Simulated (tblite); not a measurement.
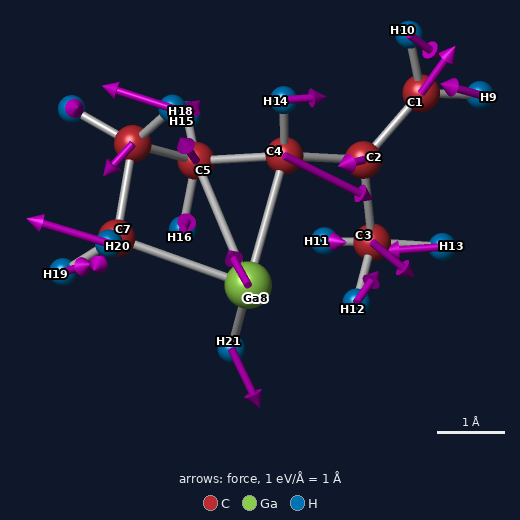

Starting geometry of C7H13Ga with the computed forces as purple arrows. Style: ball-and-stick. Shown at a tilt.

These are results of tblite 0.8.0, GFN2-xTB geometry optimisation, gas phase, not measurements. 

Q: Is this structure relaxed? If not, where do the atoms go?

A: It isn't relaxed: the largest force vector, on a C atom, is 1.69 eV/Å. The final displacements have little in common with the starting forces (cosine between the two patterns 0.14). The largest move after the best rigid fit is that of an H atom, 2.49 Å. By element the largest moves are H 2.49 Å, C 0.45 Å, Ga 0.37 Å. Among the contacts that change: Ga–H 2.262 → 2.983 Å, C–Ga 2.531 → 2.729 Å, C–Ga 2.175 → 2.081 Å, C–C 1.495 → 1.538 Å. Bond angles that change, for instance: C–Ga–H 95.9° → 133.3°, C–Ga–H 105.1° → 132.0°, Ga–C–H 97.8° → 117.0°. Among other motions, torsion angles change about C–C by about 30°, C–C by about 30°. After 186 geometry steps the energy has fallen by 167.5 kJ/mol. Cost: 2.7 s on 1 thread of Arm Neoverse N1, with other jobs on the host.
